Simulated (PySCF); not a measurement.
# CH9FSi3: core binding energies at several levels of theory

Aim: compute the core binding energies of CH9FSi3 (`F[SiH2]C([SiH3])[SiH3]`) at several levels, and see how far they spread and what each costs.

Programs: PySCF 2.14.0, with density-fitted response routines of our own. Each step states its level of theory. These are calculated values for one molecule in the gas phase, unless marked as measured. Atoms count from 0, in the outputs and in this text.

## 1. The molecule as given

14 atoms, charge 0, multiplicity 1; geometry from: GFN2-xTB. The atoms were then displaced at random by about 0.01 Å, so the start is not that level's minimum.

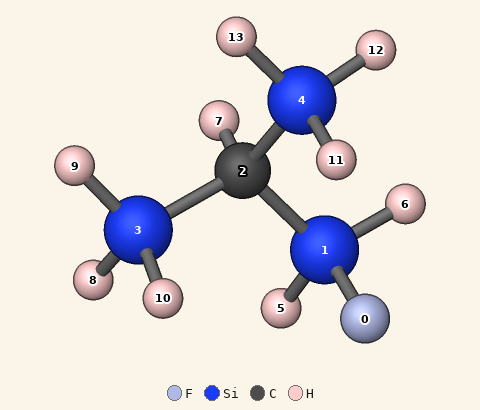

The starting geometry (fluorine light blue, silicon blue, carbon dark grey, hydrogen pink), atoms numbered; sticks join atoms by distance.

## 2. Relaxing the molecule at PBE0-D3(BJ)/def2-SVP

Job settings and geometry (Å):

```
{"job": {"xc": "PBE0", "basis": "def2-SVP", "d3": "d3bj", "grid": 1, "shake": 0.01, "kind": "geom"}, "charge": 0, "multiplicity": 1}
F     -1.041620    -1.494020     1.678470
Si    -1.184330    -1.380030     0.066880
C     -0.050700     0.010980    -0.514000
Si    -0.573120     1.723780     0.111790
Si     1.789650    -0.346890    -0.080520
H     -2.596310    -1.107230    -0.171750
H     -0.763630    -2.696460    -0.399810
H     -0.074810     0.046580    -1.602260
H     -1.988140     1.965390    -0.306620
H      0.250520     2.756030    -0.455580
H     -0.548670     1.788340     1.582800
H      1.982650    -0.397940     1.385570
H      2.169510    -1.606250    -0.681280
H      2.621850     0.722660    -0.621450
```

Launch:

```console
$ OMP_NUM_THREADS=1 python probes_run.py task.json out
```

One launch serves the whole session: the jobs run in the order shown.

Standard output:

```text
step   0  E = -1011.00253062  max force = 0.022570
step   1  E = -1011.00775872  max force = 0.005388
step   2  E = -1011.00811460  max force = 0.001635
step   3  E = -1011.00816492  max force = 0.000383
step   4  E = -1011.00818425  max force = 0.000469
step   5  E = -1011.00819775  max force = 0.000568
step   6  E = -1011.00821380  max force = 0.000563
step   7  E = -1011.00823270  max force = 0.000682
step   8  E = -1011.00827046  max force = 0.000720
step   9  E = -1011.00828191  max force = 0.000443
optimisation converged
```

It took 81 s on 1 thread of Intel Xeon Platinum 8259CL at 2.50GHz, shared host; peak memory 0.52 GiB.

Step by step:

```csv
step,energy from step 0 (eV),largest force component (eV/Å)
0,0.0000,1.1606
1,-0.1423,0.2771
2,-0.1519,0.0841
3,-0.1533,0.0197
4,-0.1538,0.0241
5,-0.1542,0.0292
6,-0.1546,0.0290
7,-0.1552,0.0351
8,-0.1562,0.0370
9,-0.1565,0.0228
```

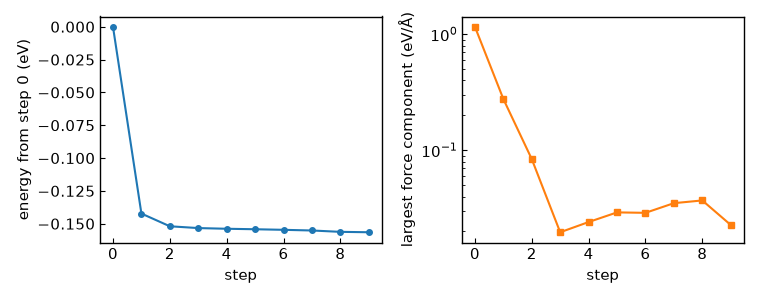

Energy and largest force along the relaxation.

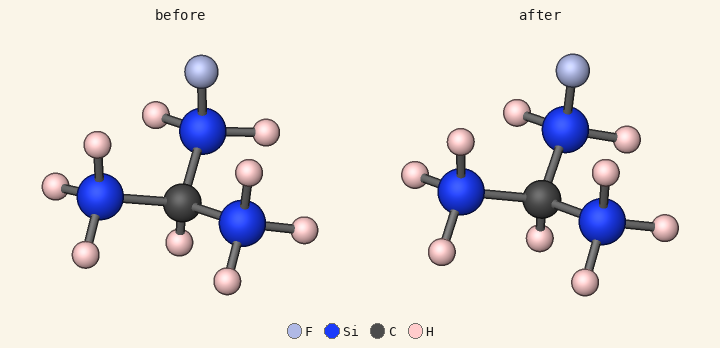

Before and after, at one scale.

Distances of close pairs at the start and the end, largest changes first:

```csv
bond,before (Å),after (Å),change (Å)
Si3–H9,1.437,1.495,+0.058
Si4–H12,1.446,1.496,+0.049
Si4–H13,1.459,1.495,+0.036
C2–Si4,1.924,1.890,-0.034
Si1–H5,1.458,1.491,+0.033
Si1–H6,1.459,1.491,+0.032
Si1–C2,1.886,1.865,-0.021
Si3–H10,1.473,1.492,+0.020
```

The end geometry stands in the next job.

```csv
at the end point,value
"rotational constants (GHz, main isotopes)","2.393, 1.830, 1.269"
dipole moment (D),1.90
```

## 3. Core holes by ΔSCF: SCAN, X2C

Job settings and geometry (Å):

```
{"job": {"kind": "xps"}, "charge": 0, "multiplicity": 1}
F     -1.147148    -1.331496     1.589854
Si    -1.127145    -1.312554    -0.037318
C      0.052797     0.020679    -0.593181
Si    -0.478005     1.741200    -0.016721
Si     1.850980    -0.358194    -0.152387
H     -2.515382    -1.033116    -0.504093
H     -0.686384    -2.659148    -0.501275
H     -0.010253     0.023264    -1.700028
H     -1.897474     2.000615    -0.409140
H      0.393115     2.781851    -0.644106
H     -0.358347     1.845258     1.467265
H      2.034703    -0.315607     1.328468
H      2.225662    -1.719404    -0.645734
H      2.757158     0.650184    -0.781795
```

Level: delta-SCF UKS SCAN, pcX-2 on the ionised atom, pcseg-1 elsewhere, spin-free X2C.

Standard output:

```text
ground state, core basis on atom 0 (F), 158 functions
  cycle   1  E = -1013.50081036  |g| = 7.35e-01
  cycle   2  E = -1013.29470871  |g| = 1.34e+00
  cycle   3  E = -1013.59462471  |g| = 1.26e-01
  cycle   4  E = -1013.59691935  |g| = 6.47e-02
  cycle   5  E = -1013.59790589  |g| = 1.31e-02
  cycle   6  E = -1013.59796352  |g| = 3.71e-03
  cycle   7  E = -1013.59796422  |g| = 7.42e-04
  cycle   8  E = -1013.59796473  |g| = 1.97e-04
  E(ground) = -1013.69284482 Eh
hole in F 1s of atom 0
  cycle   1  E = -987.25784092  |g| = 2.58e+00
  cycle   2  E = -987.27316392  |g| = 2.09e+00
  cycle   3  E = -988.13281757  |g| = 2.61e-01
  cycle   4  E = -988.14359544  |g| = 1.22e-01
  cycle   5  E = -988.15204158  |g| = 4.08e-02
  cycle   6  E = -988.15290588  |g| = 1.24e-02
  cycle   7  E = -988.15299998  |g| = 2.14e-03
  cycle   8  E = -988.15300253  |g| = 6.12e-04
  cycle   9  E = -988.15300159  |g| = 2.42e-04
  E(ion) = -988.25447854 Eh   <S^2> = 0.7566   hole on atom = 1.000   binding energy = 692.213 eV
ground state, core basis on atom 1 (Si), 169 functions
  cycle   1  E = -1013.65356573  |g| = 3.05e-01
  cycle   2  E = -1013.65038935  |g| = 1.79e-01
  cycle   3  E = -1013.65081686  |g| = 1.67e-01
  cycle   4  E = -1013.65523471  |g| = 1.26e-02
  cycle   5  E = -1013.65525537  |g| = 3.11e-03
  cycle   6  E = -1013.65525874  |g| = 6.70e-04
  cycle   7  E = -1013.65525834  |g| = 2.03e-04
  E(ground) = -1013.70578438 Eh
hole in Si 1s of atom 1
  cycle   1  E = -944.68668922  |g| = 4.35e+00
  cycle   2  E = -943.13649039  |g| = 2.52e+00
  cycle   3  E = -944.16397043  |g| = 1.46e+00
  cycle   4  E = -945.71065079  |g| = 2.47e-01
  cycle   5  E = -945.71279765  |g| = 2.35e-01
  cycle   6  E = -945.73792911  |g| = 5.83e-02
  cycle   7  E = -945.73956384  |g| = 1.67e-02
  cycle   8  E = -945.73962454  |g| = 1.08e-02
  cycle   9  E = -945.73967993  |g| = 1.78e-03
  cycle  10  E = -945.73968261  |g| = 3.70e-04
  E(ion) = -945.79913682 Eh   <S^2> = 0.7522   hole on atom = 1.000   binding energy = 1847.834 eV
hole in Si 2p of atom 1
  cycle   1  E = -1009.34798601  |g| = 1.23e+00
  cycle   2  E = -1009.07751761  |g| = 1.21e+00
  cycle   3  E = -1009.59779395  |g| = 3.66e-01
  cycle   4  E = -1009.65961230  |g| = 1.55e-01
  cycle   5  E = -1009.66604195  |g| = 6.09e-02
  cycle   6  E = -1009.66774079  |g| = 1.46e-02
  cycle   7  E = -1009.66782528  |g| = 8.27e-03
  cycle   8  E = -1009.66786294  |g| = 1.82e-03
  cycle   9  E = -1009.66786536  |g| = 1.55e-04
  E(ion) = -1009.73096479 Eh   <S^2> = 0.7514   hole on atom = 1.003   binding energy = 108.160 eV
  2p3/2 = 107.892 eV   2p1/2 = 108.519 eV
ground state, core basis on atom 2 (C), 158 functions
  cycle   1  E = -1013.55469408  |g| = 6.42e-02
  cycle   2  E = -1013.55459837  |g| = 4.17e-02
  cycle   3  E = -1013.55477596  |g| = 3.10e-02
  cycle   4  E = -1013.55492807  |g| = 5.36e-03
  cycle   5  E = -1013.55493546  |g| = 8.60e-04
  cycle   6  E = -1013.55493309  |g| = 3.40e-04
  E(ground) = -1013.64641370 Eh
hole in C 1s of atom 2
  cycle   1  E = -1002.30216043  |g| = 1.52e+00
  cycle   2  E = -1001.31949774  |g| = 1.98e+00
  cycle   3  E = -1002.83408497  |g| = 3.84e-01
  cycle   4  E = -1002.88666600  |g| = 2.00e-01
  cycle   5  E = -1002.89811419  |g| = 8.35e-02
  cycle   6  E = -1002.90052607  |g| = 8.69e-03
  cycle   7  E = -1002.90056389  |g| = 4.14e-03
  cycle   8  E = -1002.90057581  |g| = 8.49e-04
  cycle   9  E = -1002.90057657  |g| = 3.04e-04
  E(ion) = -1002.99007142 Eh   <S^2> = 0.7686   hole on atom = 1.000   binding energy = 289.974 eV
ground state, core basis on atom 3 (Si), 169 functions
  cycle   1  E = -1013.64682000  |g| = 2.87e-01
  cycle   2  E = -1013.64690419  |g| = 3.38e-02
  cycle   3  E = -1013.64691629  |g| = 2.26e-02
  cycle   4  E = -1013.64696403  |g| = 6.23e-03
  cycle   5  E = -1013.64697137  |g| = 1.01e-03
  cycle   6  E = -1013.64697374  |g| = 1.51e-04
  E(ground) = -1013.69652761 Eh
hole in Si 1s of atom 3
  cycle   1  E = -944.71312746  |g| = 4.35e+00
  cycle   2  E = -944.87644768  |g| = 2.09e+00
  cycle   3  E = -945.49437289  |g| = 6.67e-01
  cycle   4  E = -945.74327198  |g| = 2.25e-01
  cycle   5  E = -945.77321958  |g| = 6.28e-02
  cycle   6  E = -945.77445860  |g| = 4.24e-02
  cycle   7  E = -945.77543198  |g| = 9.82e-03
  cycle   8  E = -945.77546673  |g| = 4.79e-03
  cycle   9  E = -945.77547701  |g| = 1.48e-03
  cycle  10  E = -945.77547845  |g| = 1.63e-04
  E(ion) = -945.83310568 Eh   <S^2> = 0.7524   hole on atom = 1.000   binding energy = 1846.658 eV
hole in Si 2p of atom 3
  cycle   1  E = -1009.37188359  |g| = 1.23e+00
  cycle   2  E = -1009.27037228  |g| = 1.06e+00
  cycle   3  E = -1009.66964130  |g| = 2.11e-01
  cycle   4  E = -1009.69678122  |g| = 7.44e-02
  cycle   5  E = -1009.69928493  |g| = 4.00e-02
  cycle   6  E = -1009.70021255  |g| = 8.37e-03
  cycle   7  E = -1009.70024244  |g| = 3.60e-03
  cycle   8  E = -1009.70024912  |g| = 1.50e-03
  cycle   9  E = -1009.70024845  |g| = 1.42e-04
  E(ion) = -1009.76127004 Eh   <S^2> = 0.7521   hole on atom = 1.003   binding energy = 107.084 eV
  2p3/2 = 106.872 eV   2p1/2 = 107.495 eV
```

Wall time 48 s (1 thread of Intel Xeon Platinum 8259CL at 2.50GHz, shared host); peak memory 0.64 GiB.

Binding energies by hole, beside the orbital energy of the ground state; the difference holds orbital relaxation and, for a density functional, its self-interaction error:

```csv
hole,stands for,environment,ΔSCF (eV; 2p as the shell's mean),−ε (eV),⟨S²⟩
F1s on F0,F0,fluorine bonded to Si,692.21,666.3,0.757
Si1s on Si1,Si1,"silicon bonded to C, F, 2 H",1847.83,1794.5,0.752
Si2p on Si1,Si1,"silicon bonded to C, F, 2 H",108.10,97.2,0.751
C1s on C2,C2,sp3 CH bonded to 3 Si,289.97,273.8,0.769
Si1s on Si3,"Si3, Si4","silicon bonded to C, 3 H",1846.66,1793.6,0.752
Si2p on Si3,"Si3, Si4","silicon bonded to C, 3 H",107.08,96.4,0.752
```

Each hole run stands for the others of its class of like atoms.

With the spin-orbit splitting: Si1 2p3/2 107.89, 2p1/2 108.52 eV; Si3 2p3/2 106.87, 2p1/2 107.50 eV. The table gives each 2p level as the mean over the whole 2p shell (two parts 2p3/2, one part 2p1/2), which differs a little from the single hole in the log.

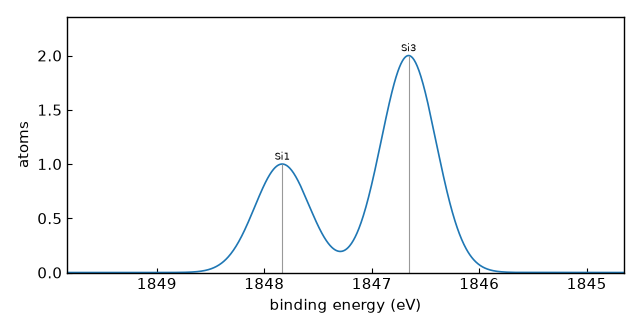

The Si1s photoelectron lines, weighted by the number of atoms. Lines are broadened to a width of 0.60 eV (Gaussian).

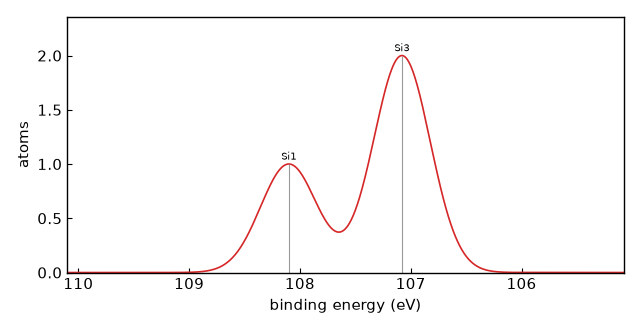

The Si2p photoelectron lines, weighted by the number of atoms. Lines are broadened to a width of 0.60 eV (Gaussian).

## 4. Core holes by ΔSCF: B3LYP, X2C

The job, as its differences from that of step 3:

```diff
@@ -1,2 +1,2 @@
-{"job": {"kind": "xps"}, "charge": 0, "multiplicity": 1}
+{"job": {"kind": "xps", "xc": "B3LYP"}, "charge": 0, "multiplicity": 1}
 F     -1.147148    -1.331496     1.589854
```

With the program's defaults for keys left out, this is: delta-SCF UKS B3LYP, pcX-2 on the ionised atom, pcseg-1 elsewhere, spin-free X2C.

Standard output:

```text
ground state, core basis on atom 0 (F), 158 functions
  cycle   1  E = -1013.64523995  |g| = 6.71e-01
  cycle   2  E = -1013.52185815  |g| = 1.12e+00
  cycle   3  E = -1013.72397884  |g| = 8.25e-02
  cycle   4  E = -1013.72493710  |g| = 4.38e-02
  cycle   5  E = -1013.72538637  |g| = 8.55e-03
  cycle   6  E = -1013.72541181  |g| = 1.09e-03
  cycle   7  E = -1013.72541134  |g| = 2.42e-04
  E(ground) = -1013.72582202 Eh
hole in F 1s of atom 0
  cycle   1  E = -987.39496916  |g| = 2.60e+00
  cycle   2  E = -987.48317872  |g| = 2.06e+00
  cycle   3  E = -988.28500221  |g| = 2.26e-01
  cycle   4  E = -988.29369231  |g| = 8.07e-02
  cycle   5  E = -988.29724903  |g| = 1.89e-02
  cycle   6  E = -988.29742926  |g| = 4.33e-03
  cycle   7  E = -988.29744033  |g| = 6.12e-04
  cycle   8  E = -988.29744099  |g| = 1.87e-04
  E(ion) = -988.29860204 Eh   <S^2> = 0.7544   hole on atom = 1.000   binding energy = 691.910 eV
ground state, core basis on atom 1 (Si), 169 functions
  cycle   1  E = -1013.74796073  |g| = 1.79e-01
  cycle   2  E = -1013.74722463  |g| = 1.06e-01
  cycle   3  E = -1013.74798407  |g| = 7.37e-02
  cycle   4  E = -1013.74883983  |g| = 9.40e-03
  cycle   5  E = -1013.74885292  |g| = 1.44e-03
  cycle   6  E = -1013.74885305  |g| = 3.28e-04
  E(ground) = -1013.74912842 Eh
hole in Si 1s of atom 1
  cycle   1  E = -944.82018032  |g| = 4.39e+00
  cycle   2  E = -945.05397858  |g| = 2.07e+00
  cycle   3  E = -945.62730849  |g| = 7.42e-01
  cycle   4  E = -945.84781907  |g| = 3.47e-01
  cycle   5  E = -945.88563508  |g| = 1.08e-01
  cycle   6  E = -945.89060159  |g| = 1.80e-02
  cycle   7  E = -945.89072446  |g| = 9.95e-03
  cycle   8  E = -945.89077933  |g| = 1.45e-03
  cycle   9  E = -945.89077956  |g| = 1.64e-04
  E(ion) = -945.89106886 Eh   <S^2> = 0.7517   hole on atom = 1.000   binding energy = 1846.512 eV
hole in Si 2p of atom 1
  cycle   1  E = -1009.45133865  |g| = 1.23e+00
  cycle   2  E = -1009.40989020  |g| = 1.04e+00
  cycle   3  E = -1009.73932148  |g| = 2.83e-01
  cycle   4  E = -1009.77034253  |g| = 1.07e-01
  cycle   5  E = -1009.77356963  |g| = 3.20e-02
  cycle   6  E = -1009.77408825  |g| = 6.17e-03
  cycle   7  E = -1009.77410986  |g| = 2.13e-03
  cycle   8  E = -1009.77411102  |g| = 3.64e-04
  E(ion) = -1009.77442924 Eh   <S^2> = 0.7516   hole on atom = 1.002   binding energy = 108.157 eV
  2p3/2 = 107.891 eV   2p1/2 = 108.513 eV
ground state, core basis on atom 2 (C), 158 functions
  cycle   1  E = -1013.67512227  |g| = 4.78e-02
  cycle   2  E = -1013.67498397  |g| = 3.76e-02
  cycle   3  E = -1013.67521938  |g| = 2.01e-02
  cycle   4  E = -1013.67529771  |g| = 2.61e-03
  cycle   5  E = -1013.67530037  |g| = 3.24e-04
  E(ground) = -1013.67497825 Eh
hole in C 1s of atom 2
  cycle   1  E = -1002.43171186  |g| = 1.53e+00
  cycle   2  E = -1001.64738697  |g| = 1.90e+00
  cycle   3  E = -1002.98168051  |g| = 3.00e-01
  cycle   4  E = -1003.01596844  |g| = 1.22e-01
  cycle   5  E = -1003.02042558  |g| = 4.89e-02
  cycle   6  E = -1003.02126149  |g| = 3.46e-03
  cycle   7  E = -1003.02127008  |g| = 1.36e-03
  cycle   8  E = -1003.02127148  |g| = 4.33e-04
  E(ion) = -1003.02097837 Eh   <S^2> = 0.7603   hole on atom = 1.000   binding energy = 289.910 eV
ground state, core basis on atom 3 (Si), 169 functions
  cycle   1  E = -1013.74058273  |g| = 1.65e-01
  cycle   2  E = -1013.74058932  |g| = 4.41e-02
  cycle   3  E = -1013.74056305  |g| = 3.62e-02
  cycle   4  E = -1013.74084196  |g| = 9.91e-03
  cycle   5  E = -1013.74086341  |g| = 1.03e-03
  cycle   6  E = -1013.74086464  |g| = 2.33e-04
  E(ground) = -1013.74032004 Eh
hole in Si 1s of atom 3
  cycle   1  E = -944.84583540  |g| = 4.39e+00
  cycle   2  E = -945.19991166  |g| = 1.99e+00
  cycle   3  E = -945.76487905  |g| = 5.45e-01
  cycle   4  E = -945.90536796  |g| = 1.87e-01
  cycle   5  E = -945.92529434  |g| = 5.38e-02
  cycle   6  E = -945.92680330  |g| = 1.53e-02
  cycle   7  E = -945.92691697  |g| = 3.59e-03
  cycle   8  E = -945.92692273  |g| = 1.39e-03
  cycle   9  E = -945.92692336  |g| = 2.07e-04
  E(ion) = -945.92635150 Eh   <S^2> = 0.7518   hole on atom = 1.000   binding energy = 1845.312 eV
hole in Si 2p of atom 3
  cycle   1  E = -1009.47448440  |g| = 1.23e+00
  cycle   2  E = -1009.48822801  |g| = 9.74e-01
  cycle   3  E = -1009.79253281  |g| = 1.44e-01
  cycle   4  E = -1009.80437301  |g| = 5.68e-02
  cycle   5  E = -1009.80588798  |g| = 2.70e-02
  cycle   6  E = -1009.80629730  |g| = 3.20e-03
  cycle   7  E = -1009.80630075  |g| = 1.22e-03
  cycle   8  E = -1009.80630148  |g| = 6.02e-04
  cycle   9  E = -1009.80630295  |g| = 1.02e-04
  E(ion) = -1009.80573807 Eh   <S^2> = 0.7524   hole on atom = 1.002   binding energy = 107.065 eV
  2p3/2 = 106.854 eV   2p1/2 = 107.472 eV
```

It took 61 s on 1 thread of Intel Xeon Platinum 8259CL at 2.50GHz, shared host; peak memory 0.67 GiB.

The holes in one table. −ε is the ground-state orbital energy:

```csv
hole,stands for,environment,ΔSCF (eV; 2p as the shell's mean),−ε (eV),⟨S²⟩
F1s on F0,F0,fluorine bonded to Si,691.91,671.8,0.754
Si1s on Si1,Si1,"silicon bonded to C, F, 2 H",1846.51,1804.0,0.752
Si2p on Si1,Si1,"silicon bonded to C, F, 2 H",108.10,99.8,0.752
C1s on C2,C2,sp3 CH bonded to 3 Si,289.91,277.0,0.760
Si1s on Si3,"Si3, Si4","silicon bonded to C, 3 H",1845.31,1803.1,0.752
Si2p on Si3,"Si3, Si4","silicon bonded to C, 3 H",107.06,99.0,0.752
```

Each hole run stands for the others of its class of like atoms.

With the spin-orbit splitting: Si1 2p3/2 107.89, 2p1/2 108.51 eV; Si3 2p3/2 106.85, 2p1/2 107.47 eV. The table gives each 2p level as the mean over the whole 2p shell (two parts 2p3/2, one part 2p1/2), which differs a little from the single hole in the log.

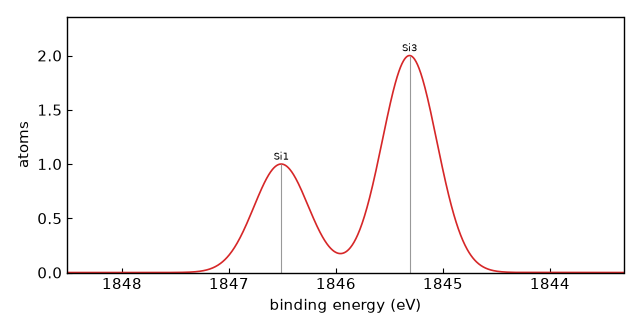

The Si1s photoelectron lines, weighted by the number of atoms. Lines are broadened to a width of 0.60 eV (Gaussian).

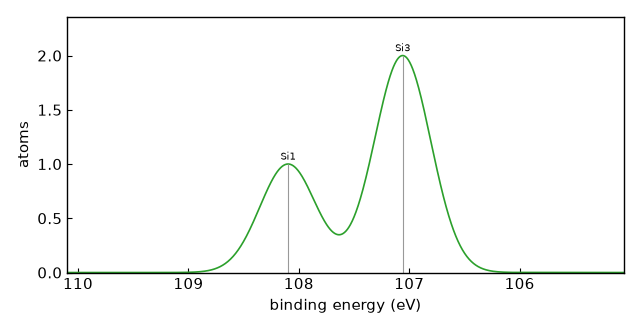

The Si2p photoelectron lines, weighted by the number of atoms. Lines are broadened to a width of 0.60 eV (Gaussian).

[end of part 1 of 4]
